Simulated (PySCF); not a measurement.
**CH6AsGeN: runs on many settings, sound and unsound**

Which settings matter for CH6AsGeN (`[H]/N=[CH]\[GeH2][AsH2]`), and how do bad ones show?

Programs: PySCF 2.14.0, with density-fitted response routines of our own. Each step states its level of theory. These are calculated values for one molecule, in the gas phase or a continuum, unless marked as measured. Atoms are numbered from 0 throughout.

## 1. The molecule as given

10 atoms, charge 0, multiplicity 1; geometry from: GFN2-xTB.

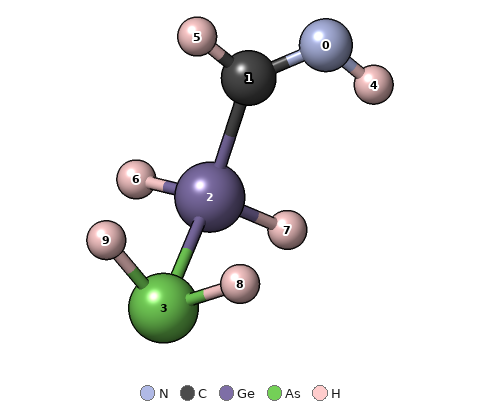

The starting geometry (nitrogen light blue, carbon dark grey, germanium purple, arsenic green, hydrogen pink), atoms numbered; sticks join atoms by distance.

## 2. NMR shieldings: PBE0/pcSseg-1

Job settings and geometry (Å):

```
{"job": {"kind": "nmr", "xc": "PBE0", "basis": "pcSseg-1"}, "charge": 0, "multiplicity": 1}
N     -1.793607     1.496867    -0.114912
C     -1.187893     0.550894     0.434882
Ge     0.021599    -0.789922    -0.418052
As     2.355821    -0.696735     0.117114
H     -1.651727     1.570075    -1.123850
H     -1.328572     0.465835     1.511694
H     -0.553801    -2.163451    -0.102958
H     -0.224687    -0.655053    -1.917780
H      2.341458     0.802482     0.011796
H      2.030293    -0.576337     1.579539
```

With the program's defaults for keys left out, this is: GIAO PBE0/pcSseg-1 NMR shielding, non-relativistic, gas phase.

On the command line:

```
$ OMP_NUM_THREADS=1 python probes_run.py task.json out
```

The driver reads the jobs from task.json and runs them one after another.

Standard output:

```text
coarse grid: 39880 points
cycle   1  E = -4408.1280769223  dE = -1.272e+00  |g| = 1.094e+00  |ddm| = 3.018e+00
cycle   2  E = -4408.0615509832  dE =  6.653e-02  |g| = 1.088e+00  |ddm| = 1.066e+00
cycle   3  E = -4408.1799647026  dE = -1.184e-01  |g| = 3.076e-01  |ddm| = 8.776e-01
cycle   4  E = -4408.1986291071  dE = -1.866e-02  |g| = 1.002e-01  |ddm| = 2.463e-01
cycle   5  E = -4408.2003559245  dE = -1.727e-03  |g| = 1.620e-02  |ddm| = 6.621e-02
cycle   6  E = -4408.2004067121  dE = -5.079e-05  |g| = 3.216e-03  |ddm| = 1.605e-02
cycle   7  E = -4408.2004086609  dE = -1.949e-06  |g| = 8.509e-04  |ddm| = 3.743e-03
final grid: 80544 points
cycle   8  E = -4408.2004536175  dE = -3.170e-09  |g| = 9.659e-04  |ddm| = 2.465e-03
cycle   9  E = -4408.2004535268  dE =  9.070e-08  |g| = 1.185e-03  |ddm| = 2.067e-03
cycle  10  E = -4408.2004538081  dE = -2.813e-07  |g| = 1.888e-04  |ddm| = 1.120e-03
cycle  11  E = -4408.2004538162  dE = -8.145e-09  |g| = 2.104e-05  |ddm| = 1.422e-04
cycle  12  E = -4408.2004538163  dE = -9.823e-11  |g| = 7.295e-06  |ddm| = 3.324e-05
converged SCF energy = -4408.2004538163

GIAO shielding tensors (ppm)
atom      isotropic    diamagn.    paramagn.     s11        s22        s33       span
  0 N     -167.888     322.711    -490.599   -603.405   -120.510    220.251    823.656
  1 C        0.035     255.605    -255.570   -117.006     -6.157    123.267    240.273
  2 Ge    1515.462    2755.523   -1240.061   1397.597   1538.520   1610.269    212.672
  3 As    2006.709    2877.599    -870.890   1895.285   1993.428   2131.413    236.128
  4 H       18.916      33.966     -15.050      4.629     24.390     27.727     23.097
  5 H       22.547      30.073      -7.525     17.345     21.247     29.049     11.704
  6 H       27.152      28.638      -1.486     21.205     21.894     38.358     17.153
  7 H       27.746      29.312      -1.566     21.629     22.896     38.712     17.083
  8 H       29.833      29.608       0.225     22.024     24.792     42.681     20.658
  9 H       29.677      29.468       0.209     21.962     24.528     42.541     20.579
```

Wall time 58 s (1 thread, shared host).

The references, computed at this level on geometries of the same kind, shield at (ppm): 1H TMS 31.72, 13C TMS 186.9, 15N NH3 267.7, 73Ge GeMe4 1331, 75As AsH3 1989. Their shielding less the atom's gives the shift. The references are single molecules in the gas phase, so shifts against H2O, NH3 or PH3 are not on the usual liquid scales. Shifts against hydride references such as AlH4− lie on their own scale. Atoms listed in one row are averaged.

| atoms | environment | σ (ppm) | δ (ppm) |
| --- | --- | --- | --- |
| C1 | C=N carbon | 0.0 | 186.9 |
| H4 | hydrogen on an imine nitrogen | 18.92 | 12.80 |
| H5 | hydrogen on a C=N carbon | 22.55 | 9.17 |
| H6, H7 | hydrogen on a germanium bonded to C, As | 27.45 | 4.27 |
| H8, H9 | hydrogen on an arsenic bonded to Ge | 29.75 | 1.96 |
| N0 | imine nitrogen | -167.9 | 435.6 |
| Ge2 | germanium bonded to C, As, 2 H | 1515 | -185 |
| As3 | arsenic bonded to Ge, 2 H | 2007 | -18 |

Charges from the same density, by scheme (e):

| atoms | Mulliken | IAO | Hirshfeld | ESP fit |
| --- | --- | --- | --- | --- |
| N0 | -0.31 | -0.38 | -0.22 | -0.65 |
| C1 | -0.21 | -0.18 | -0.03 | 0.17 |
| Ge2 | 0.33 | 0.36 | 0.24 | 0.25 |
| As3 | -0.24 | 0.00 | 0.06 | -0.14 |

Hirshfeld charges:

| atom | value (e) |
| --- | --- |
| N0 | -0.22 |
| C1 | -0.03 |
| Ge2 | 0.24 |
| As3 | 0.06 |
| H4 | 0.11 |
| H5 | 0.04 |
| H6 | -0.07 |
| H7 | -0.08 |
| H8 | -0.03 |
| H9 | -0.03 |

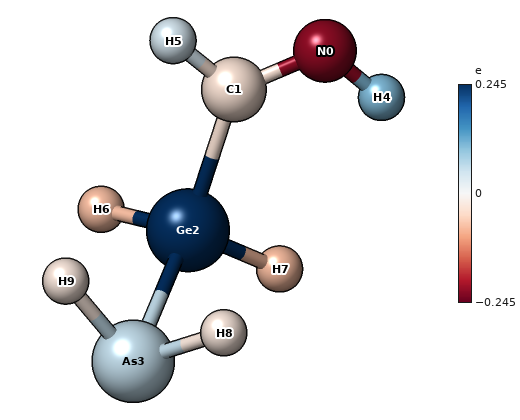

Hirshfeld charges, as colours on the atoms.

Mayer bond orders: N0–C1 2.00, C1–Ge2 0.83, Ge2–As3 0.97.

The fields below are evaluated on a grid from the run's orbitals.

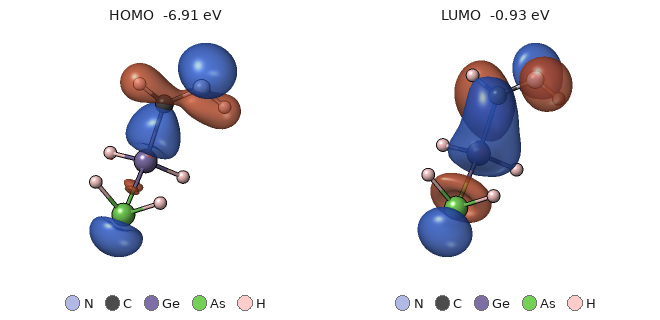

PBE0/pcSseg-1 orbitals near the gap, drawn at the value that encloses 70 % of each; the two colours are the two signs.

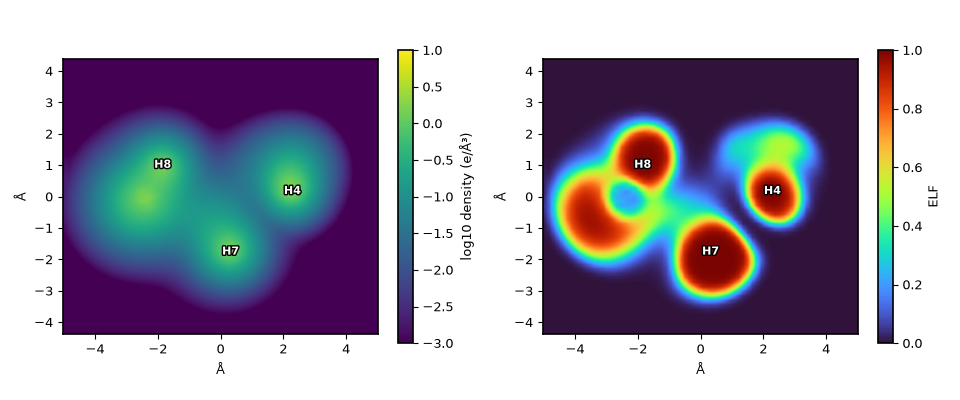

Density (left) and ELF (right) in a plane through or near 3 of the atoms.

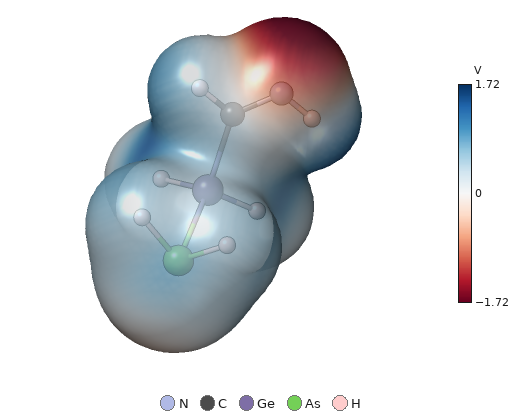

The potential that a unit positive charge feels on the 0.002 e/bohr³ surface, from -1.72 V near N0 to 1.34 V near H4.

## 3. Ultraviolet spectrum: PBE0/def2-SVPD

Settings changed since step 2:

```diff
@@ -1,2 +1,2 @@
-{"job": {"kind": "nmr", "xc": "PBE0", "basis": "pcSseg-1"}, "charge": 0, "multiplicity": 1}
+{"job": {"kind": "uv", "xc": "PBE0", "basis": "def2-SVPD", "nstates": 6, "ntriplets": 2}, "charge": 0, "multiplicity": 1}
 N     -1.793607     1.496867    -0.114912
```

Level: TDDFT PBE0/def2-SVPD, vertical, gas phase, core orbitals frozen in the response.

Standard output:

```text
coarse grid: 39880 points
cycle   1  E = -4408.0335537204  dE = -1.129e+00  |g| = 4.772e-01  |ddm| = 4.250e+00
cycle   2  E = -4407.9843597655  dE =  4.919e-02  |g| = 6.700e-01  |ddm| = 2.160e+00
cycle   3  E = -4408.0648534464  dE = -8.049e-02  |g| = 1.415e-01  |ddm| = 1.586e+00
cycle   4  E = -4408.0691490777  dE = -4.296e-03  |g| = 2.733e-02  |ddm| = 2.323e-01
cycle   5  E = -4408.0692824186  dE = -1.333e-04  |g| = 7.047e-03  |ddm| = 3.933e-02
cycle   6  E = -4408.0692940116  dE = -1.159e-05  |g| = 1.513e-03  |ddm| = 1.580e-02
cycle   7  E = -4408.0692946756  dE = -6.640e-07  |g| = 4.327e-04  |ddm| = 3.194e-03
final grid: 80544 points
cycle   8  E = -4408.0693112547  dE = -5.543e-09  |g| = 5.698e-04  |ddm| = 4.041e-03
cycle   9  E = -4408.0693111685  dE =  8.622e-08  |g| = 8.353e-04  |ddm| = 3.281e-03
cycle  10  E = -4408.0693113264  dE = -1.578e-07  |g| = 1.268e-04  |ddm| = 2.098e-03
cycle  11  E = -4408.0693113301  dE = -3.700e-09  |g| = 9.737e-06  |ddm| = 1.598e-04
cycle  12  E = -4408.0693113301  dE = -2.365e-11  |g| = 3.538e-06  |ddm| = 2.076e-05
converged SCF energy = -4408.0693113301

Static polarisability (au): isotropic 87.627, principal 72.993 76.731 113.158

Singlet excitations
state   eV       nm        f      main configurations
  1   4.2418    292.3   0.01376   H->L 0.89
  2   5.8617    211.5   0.03494   H->L+1 0.86
  3   6.0538    204.8   0.01550   H->L+2 0.94
  4   6.1543    201.5   0.14960   H->L+3 0.64, H-1->L 0.22
  5   6.2210    199.3   0.00578   H->L+4 0.48, H-1->L 0.29, H->L+3 0.20
  6   6.4592    191.9   0.23884   H->L+4 0.42, H-1->L 0.31

Triplet excitations (Tamm-Dancoff, eV): 3.4234 4.9103
```

Wall time 56 s (1 thread, shared host).

Frontier orbitals and where they lie:

| orbital | eV | atoms |
| --- | --- | --- |
| HOMO−3 | -9.44 | Ge2 35 %, H7 24 %, H6 16 % |
| HOMO−2 | -9.14 | As3 44 %, Ge2 18 %, H8 10 % |
| HOMO−1 | -8.19 | As3 46 %, Ge2 17 %, N0 12 % |
| HOMO | -6.94 | N0 41 %, C1 18 %, As3 14 % |
| LUMO | -1.04 | N0 29 %, C1 29 %, As3 18 % |
| LUMO+1 | -0.11 | As3 32 %, Ge2 27 %, C1 8 % |
| LUMO+2 | 0.13 | As3 54 %, H9 19 %, Ge2 12 % |

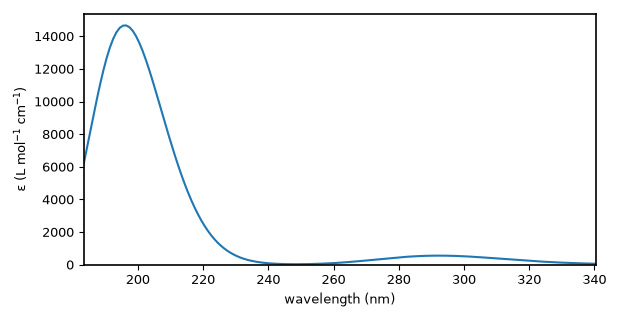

Absorption spectrum: each of the 6 states is a Gaussian band of 0.4 eV half-width at 1/e. Beyond the last state computed it falls off for lack of states.

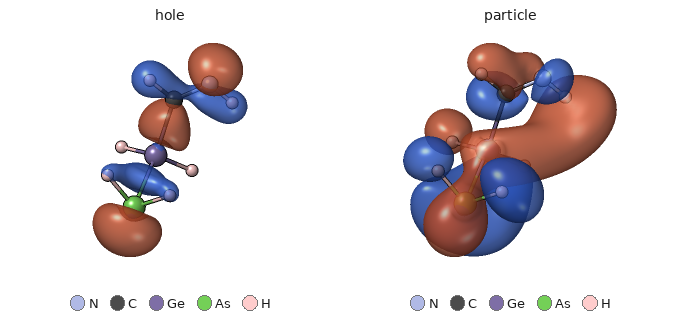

Leading natural transition orbitals of singlet state 6: the electron leaves the hole (left) for the particle orbital (right).

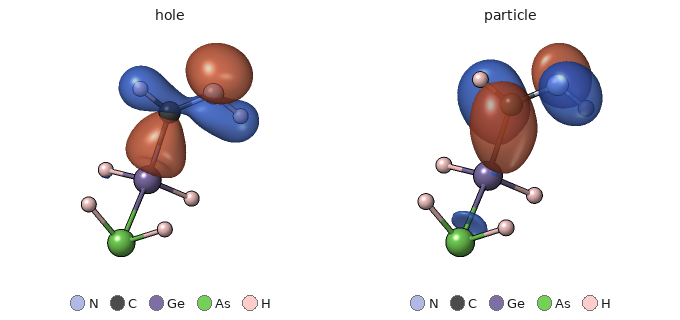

Leading natural transition orbitals of singlet state 1: the electron leaves the hole (left) for the particle orbital (right).

Ground-state properties from the same run:

| property | computed |
| --- | --- |
| dipole moment (D) | 1.54 |
| polarisability (Å³) | 12.98 |
| HOMO–LUMO gap (eV) | 5.90 |
| −ε(HOMO) (eV) | 6.94 |

## 4. Shielding tensors: WP04/cc-pVTZ

Job settings and geometry (Å):

```
{"job": {"kind": "nmr", "xc": "WP04", "basis": "cc-pVTZ", "pop": false, "scf": {"max_cycle": 65}}, "charge": 0, "multiplicity": 1}
N     -1.793607     1.496867    -0.114912
C     -1.309036     0.740089     0.324923
Ge     0.021599    -0.789922    -0.418052
As     2.355821    -0.696735     0.117114
H     -1.651727     1.570075    -1.123850
H     -1.328572     0.465835     1.511694
H     -0.553801    -2.163451    -0.102958
H     -0.224687    -0.655053    -1.917780
H      2.341458     0.802482     0.011796
H      2.030293    -0.576337     1.579539
```

With the program's defaults for keys left out, this is: GIAO WP04/cc-pVTZ NMR shielding, non-relativistic, gas phase.

Standard output:

```text
final grid: 80544 points
cycle   1  E = -4434.3658454632  dE = -5.320e-01  |g| = 8.072e-01  |ddm| = 6.825e+00
cycle   2  E = -4434.1371194465  dE =  2.287e-01  |g| = 1.224e+00  |ddm| = 3.246e+00
cycle   3  E = -4434.4881334326  dE = -3.510e-01  |g| = 1.780e-01  |ddm| = 2.184e+00
cycle   4  E = -4434.4961513892  dE = -8.018e-03  |g| = 6.762e-02  |ddm| = 3.915e-01
cycle   5  E = -4434.4969932763  dE = -8.419e-04  |g| = 1.657e-02  |ddm| = 1.069e-01
cycle   6  E = -4434.4970808696  dE = -8.759e-05  |g| = 7.670e-03  |ddm| = 4.646e-02
cycle   7  E = -4434.4970932773  dE = -1.241e-05  |g| = 7.620e-04  |ddm| = 1.067e-02
cycle   8  E = -4434.4970934022  dE = -1.249e-07  |g| = 3.061e-04  |ddm| = 1.502e-03
cycle   9  E = -4434.4970934222  dE = -2.000e-08  |g| = 8.021e-05  |ddm| = 5.225e-04
cycle  10  E = -4434.4970934234  dE = -1.221e-09  |g| = 2.083e-05  |ddm| = 1.352e-04
cycle  11  E = -4434.4970934235  dE = -1.364e-10  |g| = 5.036e-06  |ddm| = 4.843e-05
converged SCF energy = -4434.4970934235

GIAO shielding tensors (ppm)
atom      isotropic    diamagn.    paramagn.     s11        s22        s33       span
  0 N       20.200     333.322    -313.122   -160.074     40.822    179.852    339.925
  1 C       55.701     258.530    -202.829    -19.389     89.568     96.924    116.313
  2 Ge    1476.309    2759.409   -1283.100   1377.496   1467.912   1583.520    206.024
  3 As    1897.023    2877.075    -980.052   1769.980   1909.088   2012.001    242.021
  4 H       23.569      30.593      -7.024     22.011     22.879     25.817      3.806
  5 H       22.542      29.524      -6.982     17.533     19.304     30.790     13.256
  6 H       28.058      30.977      -2.919     22.328     23.461     38.386     16.058
  7 H       29.012      31.681      -2.669     23.124     24.812     39.100     15.976
  8 H       30.496      30.947      -0.451     23.340     25.702     42.447     19.106
  9 H       30.289      30.727      -0.438     23.646     25.437     41.784     18.138
```

Run time: 77 s. Hardware: 1 thread, shared host.

A normal end doesn't make this result sound: one atom of the first bond was moved so that the bond is 0.8 times as long. Its HOMO lies at -7.10 eV, against -6.91 eV in step 2 (PBE0/pcSseg-1), a different level, so the two don't compare directly.

## 5. Spin-spin couplings: PBE0/cc-pVDZ in dichloromethane

Job settings and geometry (Å):

```
{"job": {"kind": "j", "xc": "PBE0", "basis": "cc-pVDZ", "solvent": "dichloromethane"}, "charge": 0, "multiplicity": 1}
N     -1.793607     1.496867    -0.114912
C     -1.187893     0.550894     0.434882
Ge     0.021599    -0.789922    -0.418052
As     2.355821    -0.696735     0.117114
H     -1.651727     1.570075    -1.123850
H     -1.328572     0.465835     1.511694
H     -0.553801    -2.163451    -0.102958
H     -0.224687    -0.655053    -1.917780
H      2.341458     0.802482     0.011796
H      2.030293    -0.576337     1.579539
```

Level: PBE0/cc-pVDZ indirect spin-spin coupling, non-relativistic, IEF-PCM dichloromethane.

Standard output:

```text
coarse grid: 39880 points
cycle   1  E = -4408.5890928194  dE = -1.045e+00  |g| = 3.256e-01  |ddm| = 5.643e+00
cycle   2  E = -4408.5610585847  dE =  2.803e-02  |g| = 4.779e-01  |ddm| = 1.317e+00
cycle   3  E = -4408.6137444358  dE = -5.269e-02  |g| = 7.022e-02  |ddm| = 7.476e-01
cycle   4  E = -4408.6148392620  dE = -1.095e-03  |g| = 2.173e-02  |ddm| = 1.373e-01
cycle   5  E = -4408.6149607599  dE = -1.215e-04  |g| = 3.330e-03  |ddm| = 4.925e-02
cycle   6  E = -4408.6149639153  dE = -3.155e-06  |g| = 1.269e-03  |ddm| = 1.036e-02
final grid: 80544 points
cycle   7  E = -4408.6149976338  dE =  1.392e-07  |g| = 1.477e-03  |ddm| = 6.544e-03
cycle   8  E = -4408.6149970060  dE =  6.278e-07  |g| = 2.196e-03  |ddm| = 7.253e-03
cycle   9  E = -4408.6149982165  dE = -1.211e-06  |g| = 3.441e-04  |ddm| = 3.742e-03
cycle  10  E = -4408.6149982449  dE = -2.835e-08  |g| = 2.316e-05  |ddm| = 6.578e-04
cycle  11  E = -4408.6149982450  dE = -1.146e-10  |g| = 5.434e-06  |ddm| = 4.986e-05
converged SCF energy = -4408.6149982450

Indirect spin-spin couplings (Hz)
  i      j    bonds     total        FC       PSO       DSO        SD
  0 N    1 C    1    -11.566   -18.227     8.178    -0.075    -1.442
  0 N    4 H    1    -52.856   -52.535    -0.156    -0.311     0.145
  0 N    5 H    2     -7.599    -9.137     1.523     0.166    -0.151
  0 N    6 H    3     -0.530    -0.682    -0.049     0.216    -0.015
  0 N    7 H    3     -0.978    -1.042     0.041     0.001     0.023
  1 C    4 H    2     -9.476    -6.527    -2.436    -0.514         -
  1 C    5 H    1    157.218   156.787    -0.801     1.232         -
  1 C    6 H    2      2.768     3.174    -0.059    -0.348         -
  1 C    7 H    2      3.062     3.513    -0.105    -0.345         -
  1 C    8 H    3      1.792     1.600    -0.037     0.229         -
  1 C    9 H    3      1.733     1.609    -0.090     0.214         -
  4 H    5 H    3     19.982    21.717     2.122    -3.857         -
  4 H    6 H    4     -2.141    -0.544     0.454    -2.051         -
  4 H    7 H    4      1.866     0.314    -0.849     2.401         -
  4 H    8 H    5      0.808     0.285    -0.073     0.596         -
  4 H    9 H    5     -0.473     0.168     0.376    -1.017         -
  5 H    6 H    3     -0.993    -0.800     0.270    -0.463         -
  5 H    7 H    3      3.354     5.704     0.962    -3.311         -
  5 H    8 H    4      0.486     0.200     0.133     0.153         -
  5 H    9 H    4      1.180     0.020    -0.329     1.489         -
  6 H    7 H    2     -3.941    -1.547     0.472    -2.866         -
  6 H    8 H    3      5.763     9.355     0.549    -4.140         -
  6 H    9 H    3     -0.050     0.448     0.141    -0.639         -
  7 H    8 H    3     -0.623     0.067     0.150    -0.840         -
  7 H    9 H    3      5.176     8.791     0.542    -4.157         -
  8 H    9 H    2    -14.695   -15.187     0.575    -0.082         -
```

Run time: 33 s. Hardware: 1 thread, shared host.

This basis has no tight s functions, so the Fermi-contact terms are rough.

Couplings over one to four bonds, nine at most of each reach, with means over like pairs (isotopes 13C, 1H, 15N):

| pair | bonds | J (Hz) | Fermi contact (Hz) | dihedral (°) |
| --- | --- | --- | --- | --- |
| C1–H5 | 1 | 157.2 | 156.8 | – |
| N0–H4 | 1 | -52.9 | -52.5 | – |
| N0–C1 | 1 | -11.6 | -18.2 | – |
| H8–H9 | 2 | -14.7 | -15.2 | – |
| C1–H4 | 2 | -9.5 | -6.5 | – |
| N0–H5 | 2 | -7.6 | -9.1 | – |
| H6–H7 | 2 | -3.9 | -1.5 | – |
| C1–H6 | 2 | 2.9 | 3.3 | – |
| H4–H5 | 3 | 20.0 | 21.7 | 180 |
| H6–H8 | 3 | 2.6 | 4.7 | – |
| C1–H8 | 3 | 1.8 | 1.6 | -42 |
| H5–H6 | 3 | 1.2 | 2.5 | – |

The spin-dipole term was solved for some atoms only; pairs without it lack that part.

The response was solved for the nuclei of C, H, N alone, so couplings that need other nuclei can be missing.

Quadrupole couplings from the field gradients of the same density:

| atom | isotope | eQq/h (MHz) | η |
| --- | --- | --- | --- |
| As3 | 75As | -111.3 | 0.14 |
| Ge2 | 73Ge | -14.8 | 0.89 |
| N0 | 14N | -4.319 | 0.47 |

Shifts (PBE0/pcSseg-1, unscaled) and these couplings together give the proton spectrum at 500 MHz below. Couplings to quadrupolar nuclei are left out.

1H NMR δ 12.80 (br s, 1H), 9.17 (t, J = 1.2 Hz, 1H), 4.27 (td, J = 2.6, 1.2 Hz, 2H), 1.96 (t, J = 2.6 Hz, 2H). The letters are first-order; like nuclei with unlike couplings give more lines.

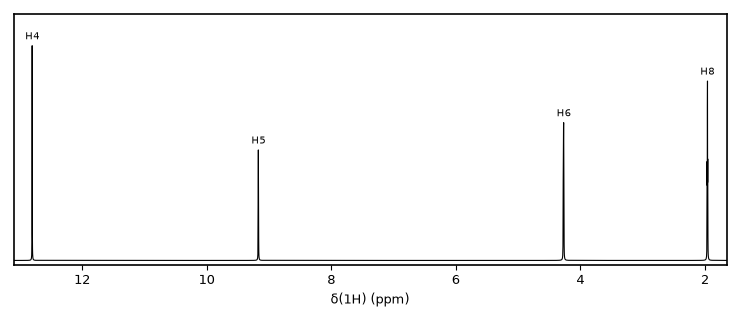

Simulated proton spectrum at 500 MHz, by exact diagonalisation of each spin system; lines 1.2 Hz wide, exchangeable protons uncoupled.

## 6. Results

```
                                 quantity                                            value
   13C shifts against TMS (PBE0/pcSseg-1)                                        186.9 ppm
    1H shifts against TMS (PBE0/pcSseg-1)                      12.80, 9.17, 4.27, 1.96 ppm
   15N shifts against NH3 (PBE0/pcSseg-1)                                        435.6 ppm
73Ge shifts against GeMe4 (PBE0/pcSseg-1)                                         -185 ppm
 75As shifts against AsH3 (PBE0/pcSseg-1)                                          -18 ppm
    surface potential, least and greatest                               -1.72 V and 1.34 V
          lowest singlet (PBE0/def2-SVPD)                      4.24 eV (292 nm), f = 0.014
 brightest single state of those computed                      state 6, 6.46 eV, f = 0.239
                           lowest triplet                                          3.42 eV
          largest coupling (PBE0/cc-pVDZ)                          1J(C,H) C1–H5, 157.2 Hz
            property runs in this session  4, of which 0 failed and 1 gave unsound results
```

Single values in the summary come from the first run of each kind that ended normally (PBE0/pcSseg-1; PBE0/def2-SVPD; PBE0/cc-pVDZ), which need not be the best level. At PBE0/pcSseg-1: The widest tensor belongs to N0: span 824 ppm, with a paramagnetic part of -491 ppm. By nearest atom (PBE0/pcSseg-1), the HOMO sits on N0 43 %; C1 13 % and the LUMO on C1 28 %; N0 27 %. The first singlet state (HOMO→LUMO 0.89) lies at 4.24 eV and is weak; of the 6 states computed, the strongest absorption comes from state 6 at 6.46 eV (the last computed, so partners may be missing). The lowest triplet lies 0.82 eV below the lowest singlet (triplets in Tamm-Dancoff, singlets in full TDDFT). Of the pairs computed, C1–H5 couples most strongly (157.2 Hz; Fermi contact 156.8 Hz). Couplings across rotatable bonds belong to this one conformer; where others are populated, the observed values are averages. Spin-orbit coupling is left out, which matters for shieldings and couplings at and beside the heavy atoms. Couplings from bases without tight functions are rough.
